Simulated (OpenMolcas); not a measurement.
# BBrF (SMILES F[B]Br), step by step

Aim: a single-point energy (doublet BBrF, ROHF/ANO-S-MB), then the energy (doublet BBrF, CASSCF(5,4)/ANO-S-VDZ), then the energy (doublet BBrF, CASPT2(5,4)/ANO-S-VDZ), then the energy (doublet BBrF, CASPT2(5,4)/ANO-S-VDZ) of BBrF. 

The results are computed with OpenMolcas 26.06.

**1. The structure to begin with**

BBrF: 3 atoms, total charge 0, spin state doublet. As SMILES, `F[B]Br`. The coordinates come from a GFN2-xTB relaxation.

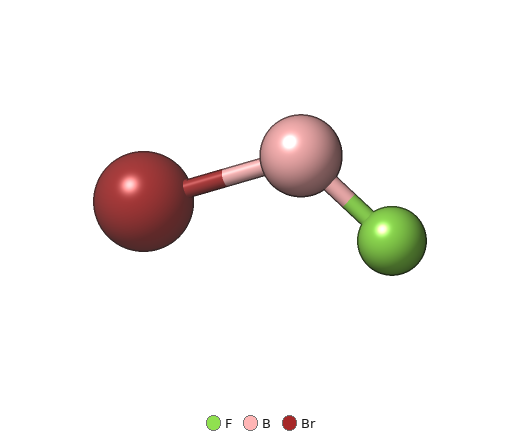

Viewed from a chosen angle; fluorine green, boron pink, bromine red.

**2. The energy at ROHF/ANO-S-MB (run 1)**

step1.inp reads:

```
&GATEWAY
Coord
3
bohr
F     -0.67355508     2.34516902    -0.12895491
B      0.82178520     0.47585194     0.50682455
Br    -0.14823012    -2.82102095    -0.37786964
Basis=ANO-S-MB
Group=NoSym
&SEWARD
&SCF
UHF
Spin=2
PrOrbitals=0
&RASSCF
FileOrb=$Project.UnaOrb
Spin=2
Nactel=1 0 0
Inactive=24
Ras2=1
OutOrbitals=Canonical
OrbListing=Nothing
```

Command:

```sh
$ export MOLCAS_MEM=1860
$ pymolcas step1.inp > step1.log
```

Standard output:

```text
--- Start Module: gateway ---
[...]
--- Stop Module: gateway /rc=_RC_ALL_IS_WELL_ ---
[...]
      Basis functions           28
[...]
--- Start Module: scf ---
[...]
       Convergence after  11 Iterations
[...]
::    Total SCF energy                              -2696.4136300791
[...]
      Total spin, S                                     0.5016588634
[...]
--- Stop Module: scf /rc=_RC_ALL_IS_WELL_ ---
[...]
--- Start Module: rasscf ---
[...]
      Number of active orbitals                  1
[...]
      Spin quantum number                      0.5
[...]
      Active orbitals                            1
[...]
      Number of CSFs                             1
[...]
      Number of root(s) required                 1
[...]
      Convergence after  7 iterations
[...]
      printout of CI-coefficients larger than  0.05 for root  1
      energy=   -2696.412968
      conf/sym  1     Coeff  Weight
             1  u   1.00000 1.00000
      Natural orbitals and occupation numbers for root  1
      sym 1:   1.000000
      ************************************************************************************************************************
      *                                                    Final results                                                     *
[...]
::    RASSCF root number  1 Total energy:  -2696.41296781
[...]
      Total electronic charge=   49.000000
      Total            charge=   -0.000000
[...]
      Dipole Moment (debye):
      Origin of the operator (angstrom)=   -0.0750   -0.8397   -0.1297
                   X=  5.1251E-01               Y= -6.2814E-02               Z=  2.7842E-01           Total=  5.8663E-01
      Quadrupole Moment (debye*angstrom):
[...]
--- Stop Module: rasscf /rc=_RC_ALL_IS_WELL_ ---
[...]
```

It took 5.1 s on 1 thread of AMD EPYC 7R43 (Zen 3), shared host; peak memory 0.37 GiB.

**3. The energy at CASSCF(5,4)/ANO-S-VDZ (RICD fitting) (run 2)**

step2.input reads:

```
&gateway
  coord
  3
  bohr
  F     -0.67355508     2.34516902    -0.12895491
  B      0.82178520     0.47585194     0.50682455
  Br    -0.14823012    -2.82102095    -0.37786964
  basis=ANO-S-MB
  group=NoSym

&seward

&rasscf
  fileorb=$CurrDir/step1.RasOrb
  alter=1
  1 21 24
  spin=2
  nactel=5 0 0
  inactive=22
  ras2=4
  orblisting=Nothing
>>> COPY $Project.RunFile RUNFIL1
>>> COPY $Project.RasOrb INPORB

&gateway
  coord
  3
  bohr
  F     -0.67355508     2.34516902    -0.12895491
  B      0.82178520     0.47585194     0.50682455
  Br    -0.14823012    -2.82102095    -0.37786964
  basis=ANO-S-VDZ
  group=NoSym
  ricd

&seward
>>> COPY $Project.RunFile RUNFIL2

&expbas

&rasscf
  fileorb=$Project.ExpOrb
  spin=2
  nactel=5 0 0
  inactive=22
  ras2=4
  orblisting=Nothing
```

Command:

```sh
$ export MOLCAS_MEM=1860
$ pymolcas step2.input > step2.log
```

Standard output:

```text
--- Start Module: gateway ---
[...]
--- Stop Module: gateway /rc=_RC_ALL_IS_WELL_ ---
[...]
      Basis functions           28
[...]
      Number of active orbitals                  4
[...]
      Spin quantum number                      0.5
[...]
      Active orbitals                            4
[...]
      Number of CSFs                            20
[...]
      Number of root(s) required                 1
[...]
      Convergence after  8 iterations
[...]
      printout of CI-coefficients larger than  0.05 for root  1
      energy=   -2696.418730
      conf/sym  1111     Coeff  Weight
             1  22u0  -0.99691 0.99383
            12  20u2  -0.05692 0.00324
      Natural orbitals and occupation numbers for root  1
      sym 1:   1.996313   1.992714   1.000000   0.010972
      ************************************************************************************************************************
      *                                                    Final results                                                     *
[...]
::    RASSCF root number  1 Total energy:  -2696.41872980
[...]
      Basis functions           40
[...]
--- Start Module: expbas ---
[...]
--- Stop Module: expbas /rc=_RC_ALL_IS_WELL_ ---
--- Start Module: rasscf ---
[...]
      Convergence after 28 iterations
[...]
      Natural orbitals and occupation numbers for root  1
      sym 1:   1.998236   1.983012   1.001644   0.017108
      ************************************************************************************************************************
      *                                                    Final results                                                     *
[...]
::    RASSCF root number  1 Total energy:  -2696.55512740
[...]
      Total electronic charge=   49.000000
      Total            charge=   -0.000000
[...]
      Dipole Moment (debye):
      Origin of the operator (angstrom)=   -0.0750   -0.8397   -0.1297
                   X=  7.4662E-01               Y=  5.9360E-02               Z=  4.2144E-01           Total=  8.5941E-01
      Quadrupole Moment (debye*angstrom):
[...]
--- Stop Module: rasscf /rc=_RC_ALL_IS_WELL_ ---
[...]
```

It took 8.7 s on 1 thread of AMD EPYC 7R43 (Zen 3), shared host; peak memory 0.37 GiB.

Run 3 isn't shown in full; the table further down has it.

**4. The distorted shape: a single-point energy at CASPT2(5,4)/ANO-S-VDZ (RICD fitting, ipea shift 0.25 Eh, pt2 variant SS) (run 4)**

step4.inp reads:

```
* BBrF CASPT2
&gateway
coord
3
angstrom
F       -1.543390       2.724823      -0.572904
B        0.434870       0.251810       0.268200
Br      -0.078440      -1.492820      -0.199960
basis = ANO-S-VDZ
group = NoSym
ricd
&seward
&rasscf
fileorb = $CurrDir/step2.RasOrb
spin = 2
nactel = 5 0 0
inactive = 22
ras2 = 4
orblisting = Nothing
&caspt2
imaginary = 0.2
```

Command:

```sh
$ export MOLCAS_MEM=1860
$ pymolcas step4.inp > step4.log
```

Standard output:

```text
--- Start Module: gateway ---

                                              &GATEWAY

                       available to each process: 1.9 GB of memory, 1 thread

++    Symmetry information:
      ---------------------

                    Character Table for C1

                             E
                    a        1  x, y, xy, Rz, z, xz, Ry, yz, Rx, I
--

++    Basis set information:
      ----------------------

      Basis set label: F.ANO-S...3S2P.

      Electronic valence basis set:
      ------------------
      Associated Effective Charge   9.000000 au
      Associated Actual Charge      9.000000 au
      Nuclear Model: Point charge

      Shell  nPrim  nBasis  Cartesian Spherical Contaminant
         s      10       3        X
         p       6       2        X

      Basis set label: B.ANO-S...3S2P.

      Electronic valence basis set:
      ------------------
      Associated Effective Charge   5.000000 au
      Associated Actual Charge      5.000000 au
      Nuclear Model: Point charge

[... 102 lines left out ...]
      Nuclear repulsion energy =   93.78649533
[... 78 lines left out ...]
      No convergence after200 iterations
[... 10 lines left out ...]
      printout of CI-coefficients larger than  0.05 for root  1
[... 1 line left out ...]
      conf/sym  1111     Coeff  Weight
[... 7 lines left out ...]
      *                                                    Final results                                                     *
[... 6 lines left out ...]
      RASSCF energy for state  1                  -2696.43854402
[... 12 lines left out ...]
::    RASSCF root number  1 Total energy:  -2696.43854402
[... 29 lines left out ...]
      Dipole Moment (debye):
[... 77 lines left out ...]
--

      Average orbitals are written to the RASORB file
      Natural orbitals for root   1 are written to the RASORB.1 file
      Spin density orbitals for root   1 are written to the SPDORB.1 file

--- Stop Module: rasscf /rc=_RC_NOT_CONVERGED_ ---
--- Module rasscf spent 13 seconds ---

.#######################.
.# Convergence problem #.
.#######################.

    Timing: Wall=15.81 User=13.10 System=2.13
```

Run time: 16 s. Hardware: 1 thread of AMD EPYC 7R43 (Zen 3), shared host; peak memory 0.14 GiB.

No converged result was reached.

**5. All runs side by side**

| run | level | frozen core orbitals | integral approximation | partner | energy (Eh) | dipole moment (D) of the reference | wall time |
| --- | --- | --- | --- | --- | --- | --- | --- |
| 1 | ROHF/ANO-S-MB | – | none | base | -2696.412968 | 0.59 | 5.1 s |
| 2 | CASSCF(5,4)/ANO-S-VDZ (RICD fitting) | – | RICD | base | -2696.555127 | 0.86 | 8.7 s |
| 3 | CASPT2(5,4)/ANO-S-VDZ (RICD fitting, ipea shift 0.25 Eh, pt2 variant SS) | 16 | RICD | base | -2696.727550 | 0.86 | 4.5 s |
| 4 | CASPT2(5,4)/ANO-S-VDZ (RICD fitting, ipea shift 0.25 Eh, pt2 variant SS) | default | RICD | F1–B2 3.28 Å | not converged | – | 16 s |

**6. Summary of results**

| quantity | value |
| --- | --- |
| run 3, CASPT2(5,4)/ANO-S-VDZ: total energy | -2696.72755 Eh |
| run 3, CASPT2(5,4)/ANO-S-VDZ: dipole moment (CASSCF density) | 0.86 D |

In run 1 the basis is minimal, so the values are rough. All runs together took 35 s, the longest 16 s. 1 of the 4 runs did not end normally.
